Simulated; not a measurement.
**GePH$_{3}$ClF$_{3}$: molecular dynamics (part 1 of 3)**

GePH$_{3}$ClF$_{3}$, computed with RKS PBE0/def2-SVP.

It belongs to a series of runs on one base structure; here: dynamics from the highest image of the converged band. Figures and captions count atoms from 1; the log counts them from 0 in places.

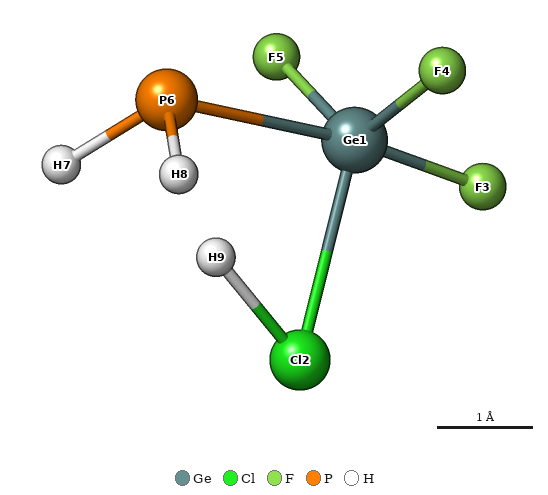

The structure as given in the input (ball-and-stick view, seen at a tilt; atoms are numbered from 1 in the order of the input). Sticks mark near contacts.

Input
```yaml
crystal:
  periodic: [false, false, false]
  atoms:
    - { symbol: Ge, position_ang: [-0.299117, 0.063902, -0.022289] }
    - { symbol: Cl, position_ang: [0.208026, -0.518807, 2.245045] }
    - { symbol: F, position_ang: [1.39489, 0.225129, -0.299021] }
    - { symbol: F, position_ang: [-0.702431, 1.712586, -0.361377] }
    - { symbol: F, position_ang: [-0.55801, -1.252199, -1.114903] }
    - { symbol: P, position_ang: [-2.659378, -0.208719, 0.647095] }
    - { symbol: H, position_ang: [-2.796739, -1.482367, 1.269182] }
    - { symbol: H, position_ang: [-2.887797, 0.601983, 1.795269] }
    - { symbol: H, position_ang: [-1.286844, -0.453609, 1.788398] }
basis:
  gaussian: { orbitals: def2-SVP }
hamiltonian:
  xc: pbe0
md:
  timestep: 0.5
  n_steps: 200
  ensemble: nve
  temperature: 300.0
  initial_velocities: maxwell_boltzmann
  seed: 3896
```

Machine: 4 threads of Arm Neoverse V1, 24 GiB of memory available, shared host.

Launched with:
```bash
dft run input.yaml --threads 4 --pin off --max-ram 5120MiB --backend cpu --events-out ev --progress --plain --runs-dir out
```

What the program printed
```
Engine: dft, aarch64-unknown-linux-gnu
Functional definition: PBE0
  parameter a = 0.25
  parameter kappa = 0.804
  parameter beta = 0.06672455060314922
  exchange = (1 - a)*pbe_x(kappa = kappa, mu = beta*pi^2/3) + a*exact_x
  correlation = pbe_c(beta = beta)
1265 factors; integrals over basis functions are off by at most 3.2e-4 eV
mean field evaluation 1: about -86483.0319 eV, gradient 5.4e1 eV
mean field evaluation 2: about -86474.7495 eV, gradient 9.3e1 eV
mean field evaluation 4: about -86487.6386 eV, gradient 2.5e0 eV
mean field evaluation 8: about -86487.6730 eV, gradient 5.3e-2 eV
mean field evaluation 16: about -86487.6730 eV, gradient 2.1e-5 eV
mean field -86487.67301048 eV, -3178.3633596849 hartree, gradient 2.1e-5 eV, S^2 0.000000; 0 other end points of the search recorded, 0 dependent functions left out
the calculation of the forces begins
reference -86487.67303380 eV, -3178.3633605418 hartree; 47, 47 occupied and 78, 78 virtual orbitals, 1265 factors
md step     0: t =     0.00 fs  T =   300.0 K  F+E_penalty+E_count = -86487.67301048 eV  E_kin = 0.271446 eV  conserved = -86487.40156449 eV  (27 SCF iters)
these checks for a lower state are left out or cut short: starts, cluster_reference, orbital_swaps, neighbouring_geometries, increment
1265 factors; integrals over basis functions are off by at most 3.1e-4 eV
mean field -86487.67120199 eV, -3178.3632932240 hartree, gradient 1.7e-5 eV, S^2 0.000000; 0 other end points of the search recorded, 0 dependent functions left out
the calculation of the forces begins
reference -86487.67122532 eV, -3178.3632940813 hartree; 47, 47 occupied and 78, 78 virtual orbitals, 1265 factors
md step     1: t =     0.50 fs  T =   298.0 K  F+E_penalty+E_count = -86487.67120199 eV  E_kin = 0.269659 eV  conserved = -86487.40154295 eV  (32 SCF iters)
[... from here on the SCF iterations and repeated set-up lines of each step are left out, up to the last step ...]
md step     2: t =     1.00 fs  T =   291.7 K  F+E_penalty+E_count = -86487.66540308 eV  E_kin = 0.263934 eV  conserved = -86487.40146897 eV  (31 SCF iters)
md step     3: t =     1.50 fs  T =   282.3 K  F+E_penalty+E_count = -86487.65679166 eV  E_kin = 0.255438 eV  conserved = -86487.40135396 eV  (32 SCF iters)
md step     4: t =     2.00 fs  T =   271.8 K  F+E_penalty+E_count = -86487.64717054 eV  E_kin = 0.245947 eV  conserved = -86487.40122359 eV  (31 SCF iters)
md step     5: t =     2.50 fs  T =   262.4 K  F+E_penalty+E_count = -86487.63857363 eV  E_kin = 0.237463 eV  conserved = -86487.40111046 eV  (31 SCF iters)
md step     6: t =     3.00 fs  T =   256.1 K  F+E_penalty+E_count = -86487.63275896 eV  E_kin = 0.231714 eV  conserved = -86487.40104528 eV  (32 SCF iters)
md step     7: t =     3.50 fs  T =   253.9 K  F+E_penalty+E_count = -86487.63073795 eV  E_kin = 0.229692 eV  conserved = -86487.40104554 eV  (32 SCF iters)
md step     8: t =     4.00 fs  T =   255.7 K  F+E_penalty+E_count = -86487.63250877 eV  E_kin = 0.231400 eV  conserved = -86487.40110881 eV  (32 SCF iters)
md step     9: t =     4.50 fs  T =   260.7 K  F+E_penalty+E_count = -86487.63709399 eV  E_kin = 0.235881 eV  conserved = -86487.40121337 eV  (32 SCF iters)
md step    10: t =     5.00 fs  T =   266.9 K  F+E_penalty+E_count = -86487.64286889 eV  E_kin = 0.241541 eV  conserved = -86487.40132762 eV  (32 SCF iters)
md step    11: t =     5.50 fs  T =   272.6 K  F+E_penalty+E_count = -86487.64805219 eV  E_kin = 0.246633 eV  conserved = -86487.40141967 eV  (32 SCF iters)
md step    12: t =     6.00 fs  T =   276.0 K  F+E_penalty+E_count = -86487.65119500 eV  E_kin = 0.249727 eV  conserved = -86487.40146845 eV  (32 SCF iters)
md step    13: t =     6.50 fs  T =   276.4 K  F+E_penalty+E_count = -86487.65152001 eV  E_kin = 0.250054 eV  conserved = -86487.40146619 eV  (32 SCF iters)
md step    14: t =     7.00 fs  T =   273.7 K  F+E_penalty+E_count = -86487.64905136 eV  E_kin = 0.247633 eV  conserved = -86487.40141802 eV  (32 SCF iters)
md step    15: t =     7.50 fs  T =   268.8 K  F+E_penalty+E_count = -86487.64454326 eV  E_kin = 0.243205 eV  conserved = -86487.40133823 eV  (31 SCF iters)
md step    16: t =     8.00 fs  T =   263.1 K  F+E_penalty+E_count = -86487.63926659 eV  E_kin = 0.238022 eV  conserved = -86487.40124497 eV  (31 SCF iters)
md step    17: t =     8.50 fs  T =   258.1 K  F+E_penalty+E_count = -86487.63472738 eV  E_kin = 0.233571 eV  conserved = -86487.40115650 eV  (29 SCF iters)
md step    18: t =     9.00 fs  T =   255.6 K  F+E_penalty+E_count = -86487.63237811 eV  E_kin = 0.231289 eV  conserved = -86487.40108887 eV  (31 SCF iters)
md step    19: t =     9.50 fs  T =   256.7 K  F+E_penalty+E_count = -86487.63336293 eV  E_kin = 0.232309 eV  conserved = -86487.40105442 eV  (30 SCF iters)
md step    20: t =    10.00 fs  T =   262.2 K  F+E_penalty+E_count = -86487.63832108 eV  E_kin = 0.237260 eV  conserved = -86487.40106091 eV  (31 SCF iters)
md step    21: t =    10.50 fs  T =   272.0 K  F+E_penalty+E_count = -86487.64726220 eV  E_kin = 0.246151 eV  conserved = -86487.40111121 eV  (30 SCF iters)
md step    22: t =    11.00 fs  T =   285.5 K  F+E_penalty+E_count = -86487.65952324 eV  E_kin = 0.258320 eV  conserved = -86487.40120279 eV  (30 SCF iters)
md step    23: t =    11.50 fs  T =   301.2 K  F+E_penalty+E_count = -86487.67381763 eV  E_kin = 0.272492 eV  conserved = -86487.40132565 eV  (31 SCF iters)
md step    24: t =    12.00 fs  T =   317.1 K  F+E_penalty+E_count = -86487.68839485 eV  E_kin = 0.286932 eV  conserved = -86487.40146286 eV  (30 SCF iters)
md step    25: t =    12.50 fs  T =   331.3 K  F+E_penalty+E_count = -86487.70131539 eV  E_kin = 0.299726 eV  conserved = -86487.40158917 eV  (31 SCF iters)
md step    26: t =    13.00 fs  T =   341.7 K  F+E_penalty+E_count = -86487.71084152 eV  E_kin = 0.309167 eV  conserved = -86487.40167461 eV  (31 SCF iters)
md step    27: t =    13.50 fs  T =   347.3 K  F+E_penalty+E_count = -86487.71589843 eV  E_kin = 0.314209 eV  conserved = -86487.40168942 eV  (30 SCF iters)
md step    28: t =    14.00 fs  T =   348.0 K  F+E_penalty+E_count = -86487.71651673 eV  E_kin = 0.314903 eV  conserved = -86487.40161367 eV  (30 SCF iters)
md step    29: t =    14.50 fs  T =   345.6 K  F+E_penalty+E_count = -86487.71411313 eV  E_kin = 0.312665 eV  conserved = -86487.40144822 eV  (31 SCF iters)
md step    30: t =    15.00 fs  T =   342.9 K  F+E_penalty+E_count = -86487.71144866 eV  E_kin = 0.310227 eV  conserved = -86487.40122154 eV  (30 SCF iters)
md step    31: t =    15.50 fs  T =   343.9 K  F+E_penalty+E_count = -86487.71216177 eV  E_kin = 0.311172 eV  conserved = -86487.40098953 eV  (31 SCF iters)
md step    32: t =    16.00 fs  T =   352.7 K  F+E_penalty+E_count = -86487.71990602 eV  E_kin = 0.319086 eV  conserved = -86487.40082003 eV  (32 SCF iters)
md step    33: t =    16.50 fs  T =   372.0 K  F+E_penalty+E_count = -86487.73731897 eV  E_kin = 0.336550 eV  conserved = -86487.40076947 eV  (31 SCF iters)
md step    34: t =    17.00 fs  T =   402.6 K  F+E_penalty+E_count = -86487.76517790 eV  E_kin = 0.364318 eV  conserved = -86487.40085961 eV  (31 SCF iters)
md step    35: t =    17.50 fs  T =   443.2 K  F+E_penalty+E_count = -86487.80208116 eV  E_kin = 0.401013 eV  conserved = -86487.40106799 eV  (31 SCF iters)
md step    36: t =    18.00 fs  T =   490.1 K  F+E_penalty+E_count = -86487.84479526 eV  E_kin = 0.443458 eV  conserved = -86487.40133728 eV  (29 SCF iters)
md step    37: t =    18.50 fs  T =   538.8 K  F+E_penalty+E_count = -86487.88913284 eV  E_kin = 0.487535 eV  conserved = -86487.40159753 eV  (32 SCF iters)
md step    38: t =    19.00 fs  T =   584.9 K  F+E_penalty+E_count = -86487.93103019 eV  E_kin = 0.529241 eV  conserved = -86487.40178957 eV  (32 SCF iters)
md step    39: t =    19.50 fs  T =   625.1 K  F+E_penalty+E_count = -86487.96746942 eV  E_kin = 0.565589 eV  conserved = -86487.40188077 eV  (32 SCF iters)
md step    40: t =    20.00 fs  T =   657.8 K  F+E_penalty+E_count = -86487.99701134 eV  E_kin = 0.595146 eV  conserved = -86487.40186538 eV  (31 SCF iters)
md step    41: t =    20.50 fs  T =   683.2 K  F+E_penalty+E_count = -86488.01989713 eV  E_kin = 0.618136 eV  conserved = -86487.40176099 eV  (32 SCF iters)
md step    42: t =    21.00 fs  T =   703.1 K  F+E_penalty+E_count = -86488.03779806 eV  E_kin = 0.636201 eV  conserved = -86487.40159694 eV  (31 SCF iters)
md step    43: t =    21.50 fs  T =   720.5 K  F+E_penalty+E_count = -86488.05336778 eV  E_kin = 0.651962 eV  conserved = -86487.40140532 eV  (31 SCF iters)
md step    44: t =    22.00 fs  T =   738.8 K  F+E_penalty+E_count = -86488.06973479 eV  E_kin = 0.668519 eV  conserved = -86487.40121581 eV  (31 SCF iters)
md step    45: t =    22.50 fs  T =   761.5 K  F+E_penalty+E_count = -86488.09002712 eV  E_kin = 0.688976 eV  conserved = -86487.40105098 eV  (32 SCF iters)
md step    46: t =    23.00 fs  T =   791.4 K  F+E_penalty+E_count = -86488.11698460 eV  E_kin = 0.716055 eV  conserved = -86487.40092932 eV  (31 SCF iters)
md step    47: t =    23.50 fs  T =   830.9 K  F+E_penalty+E_count = -86488.15265937 eV  E_kin = 0.751797 eV  conserved = -86487.40086257 eV  (31 SCF iters)
md step    48: t =    24.00 fs  T =   881.2 K  F+E_penalty+E_count = -86488.19821215 eV  E_kin = 0.797354 eV  conserved = -86487.40085865 eV  (31 SCF iters)
md step    49: t =    24.50 fs  T =   942.6 K  F+E_penalty+E_count = -86488.25378672 eV  E_kin = 0.852867 eV  conserved = -86487.40091946 eV  (31 SCF iters)
md step    50: t =    25.00 fs  T =  1013.9 K  F+E_penalty+E_count = -86488.31847151 eV  E_kin = 0.917429 eV  conserved = -86487.40104233 eV  (30 SCF iters)
md step    51: t =    25.50 fs  T =  1093.2 K  F+E_penalty+E_count = -86488.39035125 eV  E_kin = 0.989134 eV  conserved = -86487.40121694 eV  (31 SCF iters)
md step    52: t =    26.00 fs  T =  1177.3 K  F+E_penalty+E_count = -86488.46667583 eV  E_kin = 1.065251 eV  conserved = -86487.40142435 eV  (30 SCF iters)
md step    53: t =    26.50 fs  T =  1262.7 K  F+E_penalty+E_count = -86488.54416729 eV  E_kin = 1.142531 eV  conserved = -86487.40163628 eV  (31 SCF iters)
md step    54: t =    27.00 fs  T =  1345.7 K  F+E_penalty+E_count = -86488.61947358 eV  E_kin = 1.217659 eV  conserved = -86487.40181495 eV  (31 SCF iters)
md step    55: t =    27.50 fs  T =  1423.3 K  F+E_penalty+E_count = -86488.68974692 eV  E_kin = 1.287827 eV  conserved = -86487.40191980 eV  (28 SCF iters)
md step    56: t =    28.00 fs  T =  1493.5 K  F+E_penalty+E_count = -86488.75325355 eV  E_kin = 1.351335 eV  conserved = -86487.40191837 eV  (30 SCF iters)
md step    57: t =    28.50 fs  T =  1556.2 K  F+E_penalty+E_count = -86488.80985328 eV  E_kin = 1.408053 eV  conserved = -86487.40180075 eV  (30 SCF iters)
md step    58: t =    29.00 fs  T =  1613.1 K  F+E_penalty+E_count = -86488.86113821 eV  E_kin = 1.459547 eV  conserved = -86487.40159103 eV  (30 SCF iters)
md step    59: t =    29.50 fs  T =  1667.4 K  F+E_penalty+E_count = -86488.91005726 eV  E_kin = 1.508705 eV  conserved = -86487.40135255 eV  (30 SCF iters)
md step    60: t =    30.00 fs  T =  1722.8 K  F+E_penalty+E_count = -86488.95998781 eV  E_kin = 1.558816 eV  conserved = -86487.40117142 eV  (30 SCF iters)
md step    61: t =    30.50 fs  T =  1782.0 K  F+E_penalty+E_count = -86489.01348104 eV  E_kin = 1.612354 eV  conserved = -86487.40112745 eV  (30 SCF iters)
md step    62: t =    31.00 fs  T =  1845.5 K  F+E_penalty+E_count = -86489.07112745 eV  E_kin = 1.669870 eV  conserved = -86487.40125786 eV  (30 SCF iters)
md step    63: t =    31.50 fs  T =  1911.4 K  F+E_penalty+E_count = -86489.13104962 eV  E_kin = 1.729512 eV  conserved = -86487.40153757 eV  (30 SCF iters)
md step    64: t =    32.00 fs  T =  1975.4 K  F+E_penalty+E_count = -86489.18929320 eV  E_kin = 1.787404 eV  conserved = -86487.40188875 eV  (30 SCF iters)
md step    65: t =    32.50 fs  T =  2032.2 K  F+E_penalty+E_count = -86489.24097925 eV  E_kin = 1.838761 eV  conserved = -86487.40221830 eV  (30 SCF iters)
md step    66: t =    33.00 fs  T =  2077.0 K  F+E_penalty+E_count = -86489.28170832 eV  E_kin = 1.879268 eV  conserved = -86487.40244034 eV  (30 SCF iters)
md step    67: t =    33.50 fs  T =  2106.7 K  F+E_penalty+E_count = -86489.30872868 eV  E_kin = 1.906205 eV  conserved = -86487.40252361 eV  (30 SCF iters)
md step    68: t =    34.00 fs  T =  2120.9 K  F+E_penalty+E_count = -86489.32145745 eV  E_kin = 1.918991 eV  conserved = -86487.40246694 eV  (30 SCF iters)
md step    69: t =    34.50 fs  T =  2121.0 K  F+E_penalty+E_count = -86489.32143673 eV  E_kin = 1.919134 eV  conserved = -86487.40230264 eV  (30 SCF iters)
md step    70: t =    35.00 fs  T =  2110.7 K  F+E_penalty+E_count = -86489.31183711 eV  E_kin = 1.909761 eV  conserved = -86487.40207570 eV  (30 SCF iters)
md step    71: t =    35.50 fs  T =  2094.3 K  F+E_penalty+E_count = -86489.29675907 eV  E_kin = 1.894927 eV  conserved = -86487.40183253 eV  (30 SCF iters)
md step    72: t =    36.00 fs  T =  2076.6 K  F+E_penalty+E_count = -86489.28051871 eV  E_kin = 1.878912 eV  conserved = -86487.40160696 eV  (30 SCF iters)
md step    73: t =    36.50 fs  T =  2061.9 K  F+E_penalty+E_count = -86489.26707127 eV  E_kin = 1.865647 eV  conserved = -86487.40142464 eV  (30 SCF iters)
md step    74: t =    37.00 fs  T =  2053.8 K  F+E_penalty+E_count = -86489.25959800 eV  E_kin = 1.858297 eV  conserved = -86487.40130107 eV  (27 SCF iters)
md step    75: t =    37.50 fs  T =  2054.6 K  F+E_penalty+E_count = -86489.26025024 eV  E_kin = 1.859006 eV  conserved = -86487.40124461 eV  (30 SCF iters)
md step    76: t =    38.00 fs  T =  2065.3 K  F+E_penalty+E_count = -86489.27001004 eV  E_kin = 1.868753 eV  conserved = -86487.40125706 eV  (30 SCF iters)
md step    77: t =    38.50 fs  T =  2085.9 K  F+E_penalty+E_count = -86489.28865848 eV  E_kin = 1.887325 eV  conserved = -86487.40133380 eV  (30 SCF iters)
md step    78: t =    39.00 fs  T =  2114.7 K  F+E_penalty+E_count = -86489.31484822 eV  E_kin = 1.913384 eV  conserved = -86487.40146455 eV  (30 SCF iters)
md step    79: t =    39.50 fs  T =  2149.2 K  F+E_penalty+E_count = -86489.34626652 eV  E_kin = 1.944632 eV  conserved = -86487.40163471 eV  (30 SCF iters)
md step    80: t =    40.00 fs  T =  2186.1 K  F+E_penalty+E_count = -86489.37987800 eV  E_kin = 1.978058 eV  conserved = -86487.40181996 eV  (30 SCF iters)
md step    81: t =    40.50 fs  T =  2221.7 K  F+E_penalty+E_count = -86489.41228083 eV  E_kin = 2.010283 eV  conserved = -86487.40199793 eV  (30 SCF iters)
md step    82: t =    41.00 fs  T =  2252.4 K  F+E_penalty+E_count = -86489.44013011 eV  E_kin = 2.037997 eV  conserved = -86487.40213358 eV  (29 SCF iters)
md step    83: t =    41.50 fs  T =  2275.0 K  F+E_penalty+E_count = -86489.46065429 eV  E_kin = 2.058457 eV  conserved = -86487.40219696 eV  (30 SCF iters)
md step    84: t =    42.00 fs  T =  2287.7 K  F+E_penalty+E_count = -86489.47214280 eV  E_kin = 2.069980 eV  conserved = -86487.40216284 eV  (29 SCF iters)
md step    85: t =    42.50 fs  T =  2290.3 K  F+E_penalty+E_count = -86489.47433314 eV  E_kin = 2.072307 eV  conserved = -86487.40202618 eV  (29 SCF iters)
md step    86: t =    43.00 fs  T =  2284.1 K  F+E_penalty+E_count = -86489.46853343 eV  E_kin = 2.066736 eV  conserved = -86487.40179751 eV  (29 SCF iters)
md step    87: t =    43.50 fs  T =  2272.2 K  F+E_penalty+E_count = -86489.45741429 eV  E_kin = 2.055891 eV  conserved = -86487.40152356 eV  (30 SCF iters)
md step    88: t =    44.00 fs  T =  2258.0 K  F+E_penalty+E_count = -86489.44437090 eV  E_kin = 2.043101 eV  conserved = -86487.40126961 eV  (30 SCF iters)
md step    89: t =    44.50 fs  T =  2245.2 K  F+E_penalty+E_count = -86489.43259780 eV  E_kin = 2.031493 eV  conserved = -86487.40110491 eV  (29 SCF iters)
```

Run time: the PBE0/def2-SVP dynamics run behind this (9 atoms in its input) needed 8.7 min (wall time) on 4 threads of Arm Neoverse V1. The machine was shared with other jobs. The program was a development build.
